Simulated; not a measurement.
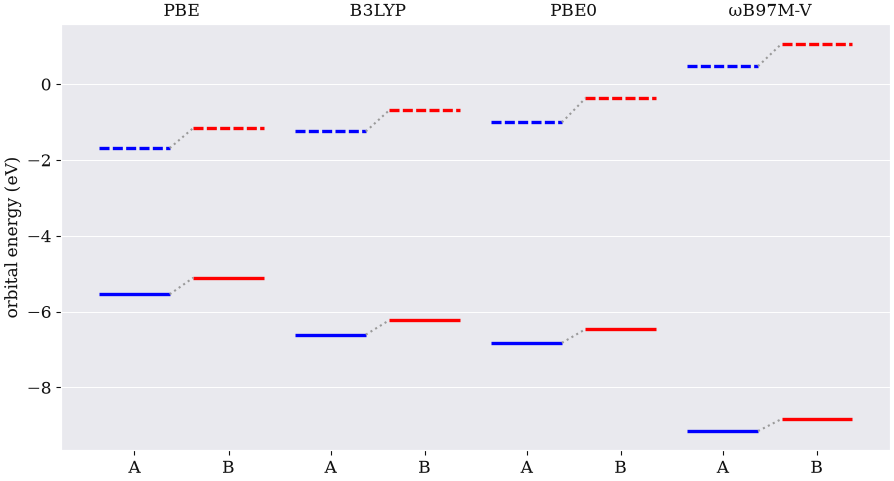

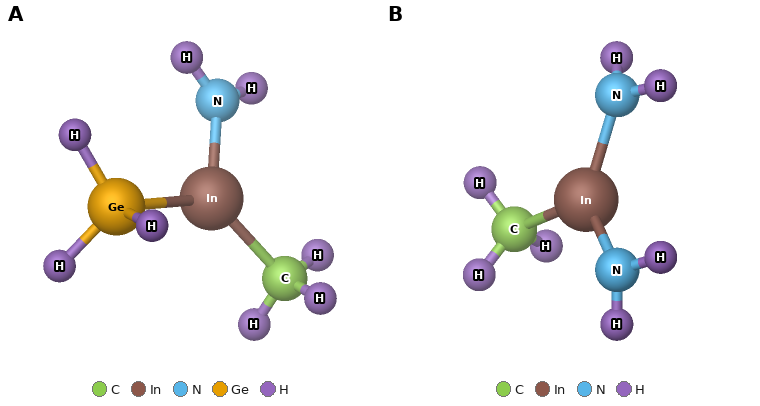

One change: A, CH₈GeInN (SMILES [CH3][In]([NH2])[GeH3]), becomes B, CH₇InN₂ (SMILES [CH3][In]([NH2])[NH2]). GeH₃ on In is replaced by NH₂. HOMO (solid) and LUMO (dashed) computed in def2-TZVPP at PBE0-D4/def2-TZVP geometries, both minima by their frequencies, gas phase. Empty levels above zero depend strongly on the basis.

Q: What does the change do to HOMO and LUMO?

A: PBE: the HOMO rises by 0.44 eV, the LUMO rises by 0.53 eV, and the separation goes from 3.86 to 3.95 eV. B3LYP: the HOMO rises by 0.38 eV, the LUMO rises by 0.56 eV, and the separation goes from 5.36 to 5.54 eV. PBE0: the HOMO rises by 0.36 eV, the LUMO rises by 0.64 eV, and the separation goes from 5.82 to 6.09 eV. ωB97M-V: the HOMO rises by 0.32 eV, the LUMO rises by 0.59 eV, and the separation goes from 9.62 to 9.90 eV.

Q: Do the functionals agree on the effect?

A: They agree on the direction for both levels; the HOMO shift lies between 0.32 and 0.44 eV and the LUMO shift between 0.53 and 0.64 eV, while the separations themselves differ by up to 5.9 eV between functionals.

Caveats: core potentials past krypton; spin-orbit coupling is left out, and with In it can shift these values.
